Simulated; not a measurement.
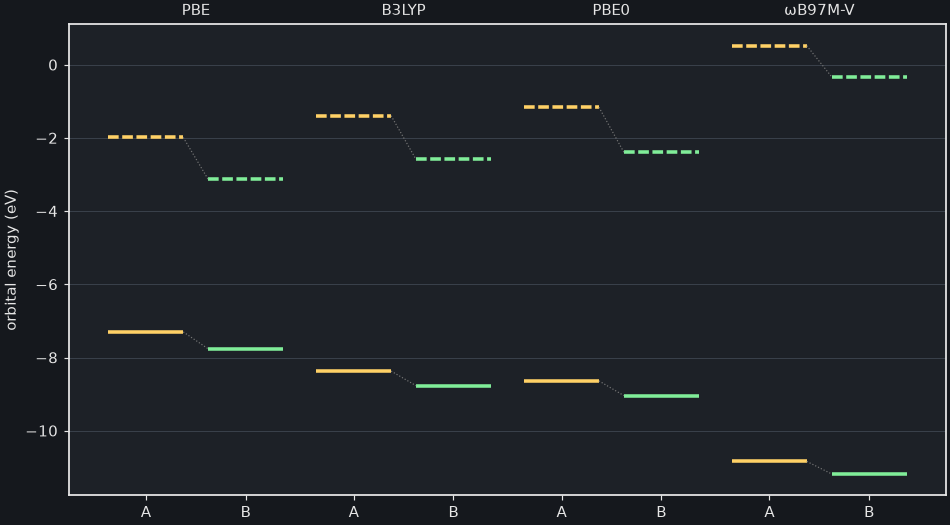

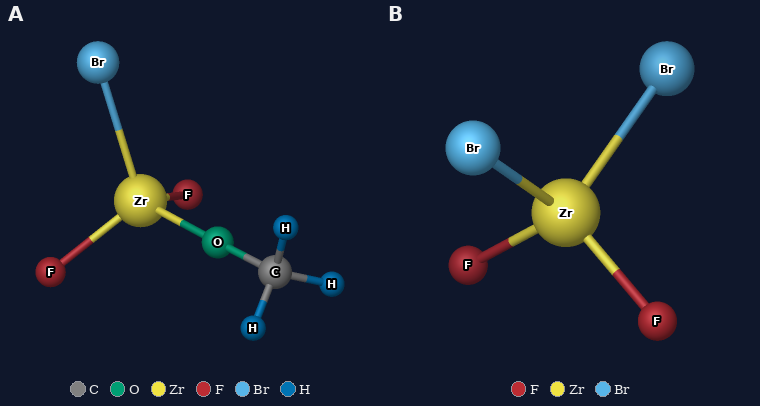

One change: A, CH₃BrF₂OZr (SMILES C[O][Zr]([F])([F])[Br]), becomes B, ZrBr₂F₂ (SMILES [F][Zr]([F])([Br])[Br]). CH₃O (bound through O) on Zr is replaced by Br. HOMO (solid) and LUMO (dashed) computed in def2-TZVPP at PBE0-D4/def2-TZVP geometries, both minima by their frequencies, gas phase. Empty levels above zero depend strongly on the basis.

What does the change do to HOMO and LUMO?

Answer. PBE: the HOMO falls by 0.46 eV, the LUMO falls by 1.15 eV, and the separation goes from 5.31 to 4.63 eV. B3LYP: the HOMO falls by 0.40 eV, the LUMO falls by 1.20 eV, and the separation goes from 6.98 to 6.18 eV. PBE0: the HOMO falls by 0.40 eV, the LUMO falls by 1.23 eV, and the separation goes from 7.48 to 6.65 eV. ωB97M-V: the HOMO falls by 0.34 eV, the LUMO falls by 0.85 eV, and the separation goes from 11.36 to 10.85 eV.

Do the functionals agree on the effect?

Answer. They agree on the direction for both levels; the HOMO shift lies between −0.46 and −0.34 eV and the LUMO shift between −1.23 and −0.85 eV, while the separations themselves differ by up to 6.2 eV between functionals.

Note: core potentials past krypton; one conformer of each flexible molecule.
